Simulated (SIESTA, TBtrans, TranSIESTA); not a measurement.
# Green-function transport: two V(110) faces with their outer planes 2.6 Å apart, first of a series, part 4 of 5

How does the conductance change along a series of junctions, the first being two V(110) faces with their outer planes 2.6 Å apart? The current runs along the third cell vector; the first and last atoms are layers of the leads.

SIESTA 5.4.2, TranSIESTA 5.4.2 and TBtrans 5.4.2; PBEsol, numerical atomic orbitals (DZP), PseudoDojo norm-conserving files converted to PSML; Green functions with half-infinite leads (the session's first sound run).

So far, conductance (G₀): step 4 (transmission at zero bias, case gap 2.6 Å) 0.984; step 6 (another cell, case gap 3.1 Å) 0.619. Also open channels of the lead: step 4 1.74.

### 8. T(E) at 0 V, case gap 3.6 Å

This step: PBEsol, numerical atomic orbitals (DZP), PseudoDojo norm-conserving files converted to PSML; open system by non-equilibrium Green functions (TBtrans 5.4.2).

File TBT.fdf:

```
TS.Voltage 0 eV
%block TBT.k
  18 0 0 0.0
  0 20 0 0.0
  0 0 1 0.0
%endblock TBT.k
%block TBT.Contour.line
  from -1.02 eV to 1.02 eV
  delta 0.04 eV
  method mid-rule
%endblock TBT.Contour.line
TBT.T.Bulk true
TBT.DOS.Gf true
TBT.T.Eig 0
TBT.Elecs.Eta 0.0001 eV
%include DEV.fdf
```

Run with:

```bash
> OMP_NUM_THREADS=1 mpirun -n 8 tbtrans TBT.fdf > s2.tbt0.out
```

The log of the run:

```text
[set-up: chosen lines alone; mixer, timer, moment and ruler lines and repeats of a warning are left out throughout]
                           *  WELCOME TO TBtrans  *
reinit: Reading from file TBT.fdf
reinit: System Label: DEV
tbt: Number of transport k-points = 182
tbt: Electronic temperature (reference)             =  300.0000 K
tbt: No applied bias
tbt:           >> Electrodes <<
tbt: >> Left
tbt:   Chemical shift                               =    0.000000 eV
tbt:   Electronic temperature                       =  300.000000 K
[...]
tbt:   Chemical shift                               =    0.000000 eV
tbt:   Electronic temperature                       =  300.000000 K
tbt:   Electrode self-energy imaginary Eta          =  0.1000E-03 eV
ts:              >> TBtrans contour <<
 Left principal cell is perfect!
 Right principal cell is perfect!
Region (4): [A]-device
  [ 5 -- 8 ]
  [ 1 -- 4 ]
  [ 5 -- 7 ]
  [ 9 -- 12 ]
  [ 6 -- 8 ]
Region (3): [TRI] device region
tbt: [memory] sum of electrode and sparse: 6.275 MB
tbt: Estimated file size of DEV.TBT.nc: 8.190 MB
[...]
Currents (ensure entire Fermi function window):
Left -> Right, V [V] / I [A]:  0.00000     V /  0.00000     A
Left -> Right, V [V] / P [W]:  0.00000     V /  0.00000     W
```

Wall time 1.8 min (8 MPI ranks of Intel Xeon Platinum 8259CL at 2.50GHz (Skylake/Cascade Lake), shared host); peak memory 0.39 GiB.

One spin. Table of transmission by energy, zero at the Fermi level:

| energy (eV) | transmission |
| --- | --- |
| -1.000 | 0.312 |
| -0.880 | 0.293 |
| -0.760 | 0.269 |
| -0.640 | 0.316 |
| -0.520 | 0.324 |
| -0.400 | 0.362 |
| -0.280 | 0.424 |
| -0.240 | 0.479 |
| -0.160 | 0.454 |
| -0.040 | 0.466 |
| 0.000 | 0.467 |
| 0.040 | 0.458 |
| 0.160 | 0.378 |
| 0.280 | 0.333 |
| 0.400 | 0.227 |
| 0.520 | 0.182 |
| 0.640 | 0.164 |
| 0.760 | 0.154 |
| 0.880 | 0.140 |
| 1.000 | 0.137 |

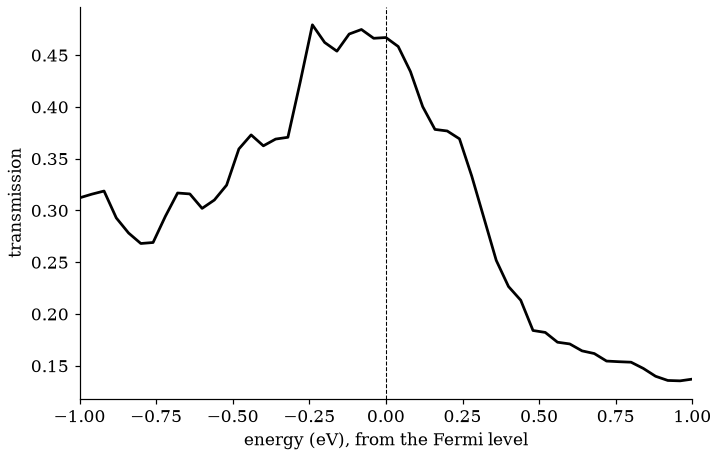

Transmission against energy.

The conductance is 0.461 G0, 0.47 times that of the case gap 2.6 Å. Per area that is a resistance of 0.00177 Ω µm², or 1.30 fΩ m² once the contact resistance of the lead's 1.736 channels (thermal mean) is taken off.

### 9. Self-consistent junction, 0 V, case gap 4.1 Å

This step: PBEsol, numerical atomic orbitals (DZP), PseudoDojo norm-conserving files converted to PSML; open system by non-equilibrium Green functions (TranSIESTA 5.4.2).

Changed here: gap 4.1 Å.

File DEV.fdf:

```
SystemLabel DEV
NumberOfAtoms 12
NumberOfSpecies 1
%block ChemicalSpeciesLabel
  1 23 V
%endblock ChemicalSpeciesLabel
LatticeConstant 1.0 Ang
%block LatticeVectors
  2.990000 0.000000 0.000000
  1.495000 2.114249 0.000000
  0.000000 0.000000 27.356742
%endblock LatticeVectors
AtomicCoordinatesFormat Ang
%block AtomicCoordinatesAndAtomicSpecies
  0.000000 0.000000 1.057125 1
  1.495000 0.000000 3.171374 1
  0.000000 0.000000 5.285623 1
  1.495000 0.000000 7.399872 1
  0.000000 0.000000 9.514122 1
  1.495000 0.000000 11.628371 1
  0.000000 0.000000 15.728371 1
  1.495000 0.000000 17.842620 1
  0.000000 0.000000 19.956870 1
  1.495000 0.000000 22.071119 1
  0.000000 0.000000 24.185368 1
  1.495000 0.000000 26.299617 1
%endblock AtomicCoordinatesAndAtomicSpecies
XC.Functional GGA
XC.Authors PBEsol
PAO.BasisSize DZP
PAO.EnergyShift 0.01 Ry
PAO.SplitNorm 0.15
Mesh.Cutoff 300 Ry
ElectronicTemperature 300 K
Spin non-polarized
MaxSCFIterations 200
SCF.MustConverge true
SCF.DM.Tolerance 0.002
SCF.H.Tolerance 0.03 eV
TS.SCF.DM.Tolerance 0.0001
TS.SCF.H.Tolerance 2.205e-04 Ry
SCF.Mixer.Method Pulay
SCF.Mixer.Weight 0.05
SCF.Mixer.History 10
WriteMullikenPop 1
%block kgrid.MonkhorstPack
  10 0 0 0.0
  0 10 0 0.0
  0 0 2 0.0
%endblock kgrid.MonkhorstPack
%block TS.Elecs
  Left
  Right
%endblock TS.Elecs
%block TS.Elec.Left
  HS ELEC.TSHS
  DM-init bulk
  chemical-potential Left
  semi-inf-direction -A3
  electrode-position 1
  bulk true
  Eta 0.0001 eV
  Out-of-core true
  tbt.Out-of-core false
%endblock TS.Elec.Left
%block TS.Elec.Right
  HS ELEC.TSHS
  DM-init bulk
  chemical-potential Right
  semi-inf-direction +A3
  electrode-position end -1
  bulk true
  Eta 0.0001 eV
  Out-of-core true
  tbt.Out-of-core false
%endblock TS.Elec.Right
%block TS.ChemPots
  Left
  Right
%endblock TS.ChemPots
%block TS.ChemPot.Left
  mu V/2
  contour.eq
    begin
      C-Left
      T-Left
    end
%endblock TS.ChemPot.Left
%block TS.Contour.C-Left
  part circle
  from -90.0 eV + V/2 to -10 kT + V/2
  points 40
  method g-legendre
%endblock TS.Contour.C-Left
%block TS.Contour.T-Left
  part tail
  from prev to inf
  points 10
  method g-fermi
%endblock TS.Contour.T-Left
%block TS.ChemPot.Right
  mu -V/2
  contour.eq
    begin
      C-Right
      T-Right
    end
%endblock TS.ChemPot.Right
%block TS.Contour.C-Right
  part circle
  from -90.0 eV - V/2 to -10 kT - V/2
  points 40
  method g-legendre
%endblock TS.Contour.C-Right
%block TS.Contour.T-Right
  part tail
  from prev to inf
  points 10
  method g-fermi
%endblock TS.Contour.T-Right
TS.Elecs.Neglect.Principal true
TS.Contours.Eq.Pole 2.5 eV
%block TS.Contours.nEq
  neq
%endblock TS.Contours.nEq
%block TS.Contour.nEq.neq
  part line
  from -|V|/2 - 5 kT to |V|/2 + 5 kT
  delta 0.02 eV
  method mid-rule
%endblock TS.Contour.nEq.neq
Diag.ParallelOverK true
SaveElectrostaticPotential true
DM.UseSaveDM true
SolutionMethod transiesta
TS.Voltage 0 eV
TS.SCF.dQ.Converge false
TS.Contours.nEq.Eta 0.005 eV
```

Run with:

```bash
> OMP_NUM_THREADS=1 mpirun -n 8 siesta DEV.fdf > s3.scf0.out
```

The log of the run:

```text
[...]
initatomlists: Number of atoms, orbitals, and projectors:     12   228   216
siesta: k-grid: Number of k-points = 116
ts: Voltage                                         =    0.0000 Volts
Attempting to read DM, EDM from TSDE file... Failed...
Attempting to read DM from file... Failed...
InitMesh: MESH = 30 x 24 x 288 = 207360
[...]
iscf     Eharris(eV)        E_KS(eV)     FreeEng(eV)     dDmax    Ef(eV) dHmax(eV)
[...]
ts-scf:   35   -30777.533291   -30777.542667   -30777.542667  0.000159 -7.531150  0.004973
[...]
ts-scf:   37   -30777.556441   -30777.551064   -30777.551064  0.000134 -7.531150  0.002566
ts-q:    51.326    51.328     0.673    51.328     0.673 -0.390E-03
ts-scf:   38   -30777.553213   -30777.552124   -30777.552124  0.000026 -7.531150  0.001252
[...]
SCF Convergence by DM+H criterion
max |DM_out - DM_in|         :     0.0000259051
max |H_out - H_in|      (eV) :     0.0012518768
     Q(TS) - Q(dev)          :    -0.0003897273
SCF cycle converged after 38 iterations
Total charge                  [Q]  :    155.99961
Excess charge                [dQ]  : -3.89727E-04
siesta:         Total =  -24062.173457
siesta:         Fermi =      -7.531150
Job completed
```

The job ended after 4.9 min (8 MPI ranks; peak memory 1.6 GiB).

The potential energy less E_F, planar mean oscillates, so the rows of the table below give means over windows of 2.09 Å about each position, cut where the curve ends. Its maxima inside the range that stand out by 2 % of the span (Å: eV): 2.1: -1.21, 4.3: -1.25, 6.4: -1.22, 8.5: -1.19, 10.5: -1.26, 13.7: 4.36, 16.8: -1.26, 18.9: -1.19, 21.0: -1.22, 23.1: -1.25, 25.3: -1.21. Its minima: 1.0: -29.8, 3.1: -29.6, 5.3: -29.7, 7.4: -29.8, 9.5: -29.8, 11.6: -29.9, 15.8: -29.9, 17.9: -29.8, 19.9: -29.8, 22.0: -29.7, 24.2: -29.6, 26.3: -29.8.

Electrostatic, planar mean. Potential energy less E_F, planar mean against z; means over each step:

| z (Å) | potential energy less E_F, planar mean (eV) |
| --- | --- |
| 1.04 | -12.7 |
| 3.13 | -12.7 |
| 5.22 | -12.7 |
| 7.31 | -12.7 |
| 9.40 | -12.7 |
| 11.49 | -12.9 |
| 13.58 | 2.91 |
| 15.67 | -12.8 |
| 17.77 | -12.7 |
| 19.85 | -12.7 |
| 21.95 | -12.7 |
| 24.03 | -12.7 |
| 26.12 | -12.7 |

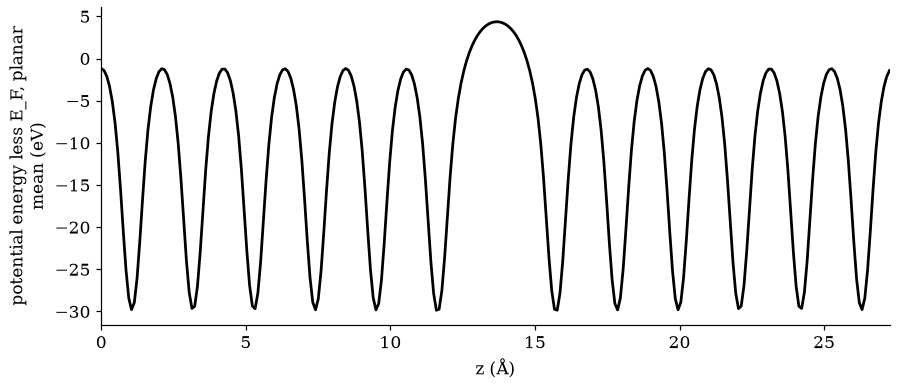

Potential energy less E_F, planar mean, plotted against z.

The open region is not held to a fixed charge; it ends 3.9e-4 electron under neutrality, which is small.

### 10. T(E) at 0 V, case gap 4.1 Å

This step: PBEsol, numerical atomic orbitals (DZP), PseudoDojo norm-conserving files converted to PSML; open system by non-equilibrium Green functions (TBtrans 5.4.2).

TBT.fdf is that of step 8.

Run with:

```bash
> OMP_NUM_THREADS=1 mpirun -n 8 tbtrans TBT.fdf > s3.tbt0.out
```

The log of the run:

```text
[set-up: chosen lines alone; mixer, timer, moment and ruler lines and repeats of a warning are left out throughout]
                           *  WELCOME TO TBtrans  *
reinit: Reading from file TBT.fdf
reinit: System Label: DEV
tbt: Number of transport k-points = 182
tbt: Electronic temperature (reference)             =  300.0000 K
tbt: No applied bias
tbt:           >> Electrodes <<
tbt: >> Left
tbt:   Chemical shift                               =    0.000000 eV
tbt:   Electronic temperature                       =  300.000000 K
[...]
tbt:   Chemical shift                               =    0.000000 eV
tbt:   Electronic temperature                       =  300.000000 K
tbt:   Electrode self-energy imaginary Eta          =  0.1000E-03 eV
ts:              >> TBtrans contour <<
 Left principal cell is perfect!
 Right principal cell is perfect!
Region (4): [A]-device
  [ 5 -- 8 ]
  [ 1 -- 4 ]
  [ 5 -- 7 ]
  [ 9 -- 12 ]
  [ 6 -- 8 ]
Region (3): [TRI] device region
tbt: [memory] sum of electrode and sparse: 6.246 MB
tbt: Estimated file size of DEV.TBT.nc: 8.190 MB
[...]
Currents (ensure entire Fermi function window):
Left -> Right, V [V] / I [A]:  0.00000     V /  0.00000     A
Left -> Right, V [V] / P [W]:  0.00000     V /  0.00000     W
```

It took 1.8 min on 8 MPI ranks; peak memory 0.44 GiB.

One spin. Table of transmission by energy, zero at the Fermi level:

| energy (eV) | transmission |
| --- | --- |
| -1.000 | 0.277 |
| -0.800 | 0.220 |
| -0.600 | 0.244 |
| -0.400 | 0.299 |
| -0.200 | 0.368 |
| -0.040 | 0.390 |
| 0.000 | 0.361 |
| 0.200 | 0.287 |
| 0.400 | 0.155 |
| 0.600 | 0.106 |
| 0.800 | 0.0908 |
| 1.000 | 0.128 |

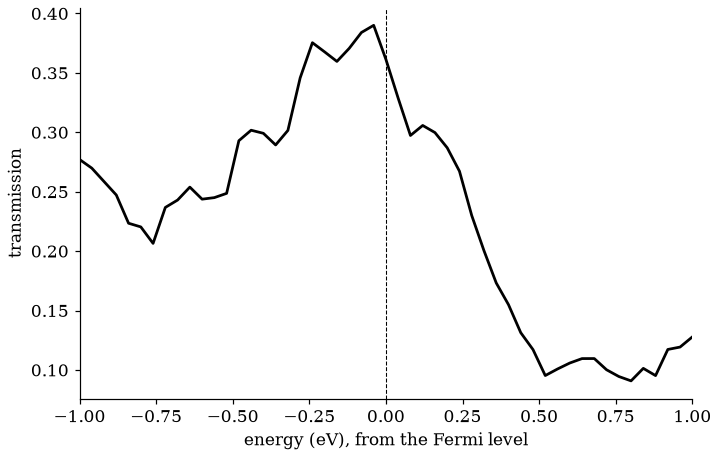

Transmission, plotted against energy.

The conductance is 0.356 G0, 0.36 times that of the case gap 2.6 Å. Per area that is a resistance of 0.00229 Ω µm², or 1.82 fΩ m² once the contact resistance of the lead's 1.736 channels (thermal mean) is taken off.

### 11. The junction at zero bias, case gap 4.6 Å

This step: PBEsol, numerical atomic orbitals (DZP), PseudoDojo norm-conserving files converted to PSML; open system by non-equilibrium Green functions (TranSIESTA 5.4.2).

Changed here: gap 4.6 Å.

DEV.fdf: that of step 9 with these lines changed.

```diff
@@ -10,3 +10,3 @@
   1.495000 2.114249 0.000000
-  0.000000 0.000000 27.356742
+  0.000000 0.000000 27.856742
 %endblock LatticeVectors
@@ -20,8 +20,8 @@
   1.495000 0.000000 11.628371 1
-  0.000000 0.000000 15.728371 1
-  1.495000 0.000000 17.842620 1
-  0.000000 0.000000 19.956870 1
-  1.495000 0.000000 22.071119 1
-  0.000000 0.000000 24.185368 1
-  1.495000 0.000000 26.299617 1
+  0.000000 0.000000 16.228371 1
+  1.495000 0.000000 18.342620 1
+  0.000000 0.000000 20.456870 1
+  1.495000 0.000000 22.571119 1
+  0.000000 0.000000 24.685368 1
+  1.495000 0.000000 26.799617 1
 %endblock AtomicCoordinatesAndAtomicSpecies
```

Run with:

```bash
> OMP_NUM_THREADS=1 mpirun -n 8 siesta DEV.fdf > s4.scf0.out
```

The log of the run:

```text
[...]
initatomlists: Number of atoms, orbitals, and projectors:     12   228   216
siesta: k-grid: Number of k-points = 116
ts: Voltage                                         =    0.0000 Volts
Attempting to read DM, EDM from TSDE file... Failed...
Attempting to read DM from file... Failed...
InitMesh: MESH = 30 x 24 x 300 = 216000
[...]
iscf     Eharris(eV)        E_KS(eV)     FreeEng(eV)     dDmax    Ef(eV) dHmax(eV)
[...]
ts-scf:   40   -30777.275092   -30777.270773   -30777.270773  0.000204 -7.536339  0.004049
[...]
ts-scf:   42   -30777.281486   -30777.275957   -30777.275957  0.000204 -7.536339  0.004642
ts-q:    51.330    51.328     0.671    51.328     0.671 -0.622E-03
ts-scf:   43   -30777.276702   -30777.276333   -30777.276333  0.000063 -7.536339  0.002792
[...]
SCF Convergence by DM+H criterion
max |DM_out - DM_in|         :     0.0000629912
max |H_out - H_in|      (eV) :     0.0027917494
     Q(TS) - Q(dev)          :    -0.0006222350
SCF cycle converged after 43 iterations
Total charge                  [Q]  :    155.99938
Excess charge                [dQ]  : -6.22235E-04
siesta:         Total =  -24061.897666
siesta:         Fermi =      -7.536339
Job completed
```

Wall time 5.2 min (8 MPI ranks); peak memory 1.6 GiB.

The potential energy less E_F, planar mean oscillates, so the rows of the table below give means over windows of 2.14 Å about each position, cut where the curve ends. Its maxima inside the range that stand out by 2 % of the span (Å: eV): 2.1: -1.21, 4.3: -1.24, 6.3: -1.23, 8.4: -1.19, 10.6: -1.24, 13.9: 4.62, 17.3: -1.24, 19.4: -1.19, 21.5: -1.23, 23.6: -1.24, 25.7: -1.21. Its minima: 1.0: -29.6, 3.2: -29.8, 5.3: -29.8, 7.4: -29.7, 9.5: -29.6, 11.6: -30.0, 16.2: -30.0, 18.4: -29.6, 20.4: -29.7, 22.6: -29.8, 24.7: -29.8, 26.8: -29.6.

Electrostatic, planar mean. The potential energy less E_F, planar mean by z; means over each step:

| z (Å) | potential energy less E_F, planar mean (eV) |
| --- | --- |
| 1.07 | -12.4 |
| 3.21 | -12.4 |
| 5.35 | -12.4 |
| 7.49 | -12.4 |
| 9.63 | -12.4 |
| 11.77 | -12.4 |
| 13.91 | 3.73 |
| 16.05 | -12.4 |
| 18.19 | -12.4 |
| 20.33 | -12.4 |
| 22.47 | -12.4 |
| 24.61 | -12.4 |
| 26.75 | -12.7 |

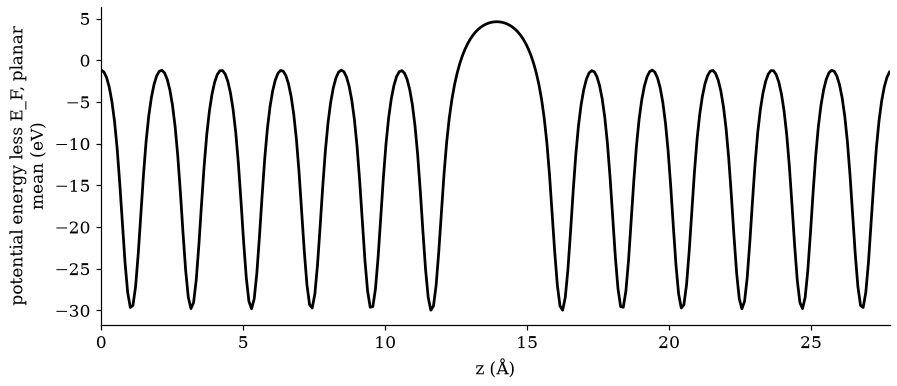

Potential energy less E_F, planar mean, plotted against z.

The open region is not held to a fixed charge; it ends 6.2e-4 electron under neutrality, which is small.

### 12. T(E) at 0 V, case gap 4.6 Å

This step: PBEsol, numerical atomic orbitals (DZP), PseudoDojo norm-conserving files converted to PSML; open system by non-equilibrium Green functions (TBtrans 5.4.2).

TBT.fdf is that of step 10.

Run with:

```bash
> OMP_NUM_THREADS=1 mpirun -n 8 tbtrans TBT.fdf > s4.tbt0.out
```

The log of the run:

```text
[set-up: chosen lines alone; mixer, timer, moment and ruler lines and repeats of a warning are left out throughout]
                           *  WELCOME TO TBtrans  *
reinit: Reading from file TBT.fdf
reinit: System Label: DEV
tbt: Number of transport k-points = 182
tbt: Electronic temperature (reference)             =  300.0000 K
tbt: No applied bias
tbt:           >> Electrodes <<
tbt: >> Left
tbt:   Chemical shift                               =    0.000000 eV
tbt:   Electronic temperature                       =  300.000000 K
[...]
tbt:   Chemical shift                               =    0.000000 eV
tbt:   Electronic temperature                       =  300.000000 K
tbt:   Electrode self-energy imaginary Eta          =  0.1000E-03 eV
ts:              >> TBtrans contour <<
 Left principal cell is perfect!
 Right principal cell is perfect!
Region (4): [A]-device
  [ 5 -- 8 ]
  [ 1 -- 4 ]
  [ 5 -- 6 ]
  [ 9 -- 12 ]
  [ 7 -- 8 ]
Region (3): [TRI] device region
tbt: [memory] sum of electrode and sparse: 6.194 MB
tbt: Estimated file size of DEV.TBT.nc: 8.190 MB
[...]
Currents (ensure entire Fermi function window):
Left -> Right, V [V] / I [A]:  0.00000     V /  0.00000     A
Left -> Right, V [V] / P [W]:  0.00000     V /  0.00000     W
```

Run time: 1.8 min. Hardware: 8 MPI ranks; peak memory 0.45 GiB.

One spin. The transmission by energy, zero at the Fermi level:

| energy (eV) | transmission |
| --- | --- |
| -1.000 | 0.247 |
| -0.920 | 0.193 |
| -0.800 | 0.218 |
| -0.720 | 0.199 |
| -0.600 | 0.213 |
| -0.520 | 0.225 |
| -0.400 | 0.248 |
| -0.320 | 0.250 |
| -0.200 | 0.309 |
| -0.120 | 0.287 |
| 0.000 | 0.260 |
| 0.120 | 0.220 |
| 0.200 | 0.222 |
| 0.320 | 0.189 |
| 0.400 | 0.128 |
| 0.480 | 0.103 |
| 0.600 | 0.0790 |
| 0.720 | 0.0600 |
| 0.800 | 0.0744 |
| 0.880 | 0.0860 |
| 1.000 | 0.0974 |

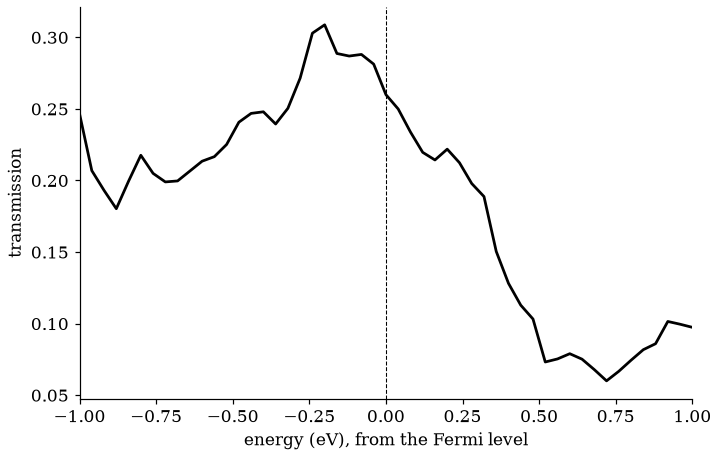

Transmission against energy.

The conductance is 0.262 G0, 0.27 times that of the case gap 2.6 Å. Per area that is a resistance of 0.00311 Ω µm², or 2.64 fΩ m² once the contact resistance of the lead's 1.736 channels (thermal mean) is taken off.

### 13. The junction at zero bias, case gap 5.2 Å

This step: PBEsol, numerical atomic orbitals (DZP), PseudoDojo norm-conserving files converted to PSML; open system by non-equilibrium Green functions (TranSIESTA 5.4.2).

Changed here: gap 5.2 Å.

DEV.fdf: that of step 11 with these lines changed.

```diff
@@ -10,3 +10,3 @@
   1.495000 2.114249 0.000000
-  0.000000 0.000000 27.856742
+  0.000000 0.000000 28.456742
 %endblock LatticeVectors
@@ -20,8 +20,8 @@
   1.495000 0.000000 11.628371 1
-  0.000000 0.000000 16.228371 1
-  1.495000 0.000000 18.342620 1
-  0.000000 0.000000 20.456870 1
-  1.495000 0.000000 22.571119 1
-  0.000000 0.000000 24.685368 1
-  1.495000 0.000000 26.799617 1
+  0.000000 0.000000 16.828371 1
+  1.495000 0.000000 18.942620 1
+  0.000000 0.000000 21.056870 1
+  1.495000 0.000000 23.171119 1
+  0.000000 0.000000 25.285368 1
+  1.495000 0.000000 27.399617 1
 %endblock AtomicCoordinatesAndAtomicSpecies
```

Run with:

```bash
> OMP_NUM_THREADS=1 mpirun -n 8 siesta DEV.fdf > s5.scf0.out
```

The log of the run:

```text
[...]
initatomlists: Number of atoms, orbitals, and projectors:     12   228   216
siesta: k-grid: Number of k-points = 116
ts: Voltage                                         =    0.0000 Volts
Attempting to read DM, EDM from TSDE file... Failed...
Attempting to read DM from file... Failed...
InitMesh: MESH = 30 x 24 x 300 = 216000
[...]
iscf     Eharris(eV)        E_KS(eV)     FreeEng(eV)     dDmax    Ef(eV) dHmax(eV)
[...]
ts-scf:   45   -30777.056021   -30777.049113   -30777.049113  0.000291 -7.540885  0.007800
[...]
ts-scf:   47   -30777.048675   -30777.048755   -30777.048755  0.000165 -7.540885  0.003546
ts-q:    51.336    51.328     0.668    51.328     0.668 -0.921E-03
ts-scf:   48   -30777.045369   -30777.047081   -30777.047081  0.000026 -7.540885  0.002314
[...]
SCF Convergence by DM+H criterion
max |DM_out - DM_in|         :     0.0000262056
max |H_out - H_in|      (eV) :     0.0023135550
     Q(TS) - Q(dev)          :    -0.0009212146
SCF cycle converged after 48 iterations
Total charge                  [Q]  :    155.99908
Excess charge                [dQ]  : -9.21215E-04
siesta:         Total =  -24061.668415
siesta:         Fermi =      -7.540885
Job completed
```

Elapsed: 5.8 min, on 8 MPI ranks; peak memory 1.6 GiB.

The potential energy less E_F, planar mean oscillates, so the rows of the table below give means over windows of 2.09 Å about each position, cut where the curve ends. Its maxima inside the range that stand out by 2 % of the span (Å: eV): 2.1: -1.21, 4.3: -1.24, 6.4: -1.21, 8.4: -1.19, 10.5: -1.27, 14.2: 4.64, 17.9: -1.27, 20.0: -1.19, 22.1: -1.21, 24.2: -1.24, 26.4: -1.21. Its minima: 1.0: -29.8, 3.1: -29.6, 5.3: -29.7, 7.4: -29.8, 9.5: -29.7, 11.7: -29.9, 16.8: -29.9, 19.0: -29.7, 21.1: -29.8, 23.1: -29.7, 25.3: -29.6, 27.4: -29.8.

Electrostatic, planar mean. The potential energy less E_F, planar mean by z; means over each step:

| z (Å) | potential energy less E_F, planar mean (eV) |
| --- | --- |
| 1.04 | -12.7 |
| 3.13 | -12.7 |
| 5.22 | -12.7 |
| 7.31 | -12.7 |
| 9.40 | -12.7 |
| 11.49 | -12.9 |
| 13.58 | 3.43 |
| 15.67 | -3.21 |
| 17.77 | -12.4 |
| 19.85 | -12.4 |
| 21.95 | -12.4 |
| 24.03 | -12.4 |
| 26.12 | -12.4 |
| 28.21 | -16.3 |

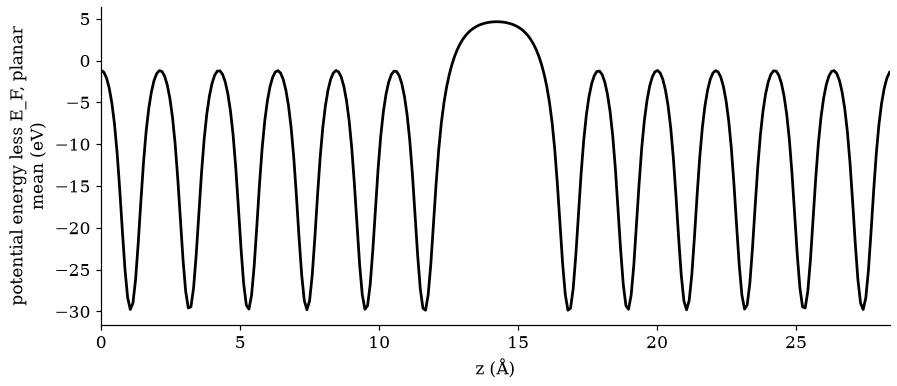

Potential energy less E_F, planar mean, plotted against z.

The open region is not held to a fixed charge; it ends 9.2e-4 electron under neutrality, which is small.

[end of part 4 of 5]

[Logs are printed without paths, hosts, clocks, repeated set-up lines and the standing remarks that a program may print on its own settings, such as how far it seeks lower states.]

[Hosts, paths, dates, database ids (printed as entryN), source tags and the programs' standing remarks are cut or masked in the printed files.]

[The hand estimate by Mott's formula is printed only where it lies within 25 % of the full integral.]
